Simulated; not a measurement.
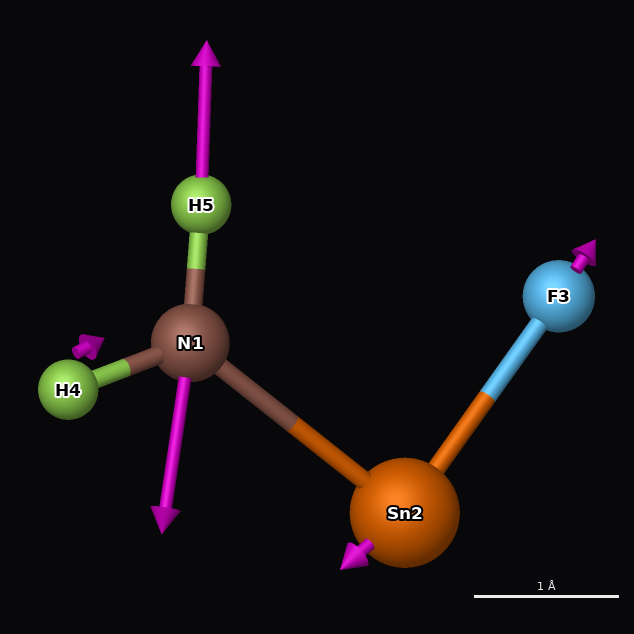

Arrows show the forces on the atoms, 0.4 Å of arrow for 1 eV/Å; forces under a tenth of the largest aren't drawn. Level of theory: PBE0-D4/def2-TZVPP.

> On which atom is the force largest, and how large is it?

On N1: 2.77 eV/Å.

> Which bond do the forces act along most?

N1–H5, now 0.964 Å: the forces push its atoms apart, so a first step downhill lengthens it.

List the force components in the frame of the picture (x right, y up, z towards the viewer), in eV/Å.

```json
{"atom": "N1", "Fx": "−0.41", "Fy": "−2.73", "Fz": "0.26"}
{"atom": "Sn2", "Fx": "−0.52", "Fy": "−0.46", "Fz": "0.25"}
{"atom": "F3", "Fx": "0.35", "Fy": "0.53", "Fz": "−0.18"}
{"atom": "H4", "Fx": "0.50", "Fy": "0.26", "Fz": "−0.30"}
{"atom": "H5", "Fx": "0.08", "Fy": "2.39", "Fz": "−0.03"}
```

The PBE0-D4/def2-TZVPP run behind this (5 atoms in its input) took 3.3 s on 2 threads (processor not recorded). The program was a development build.
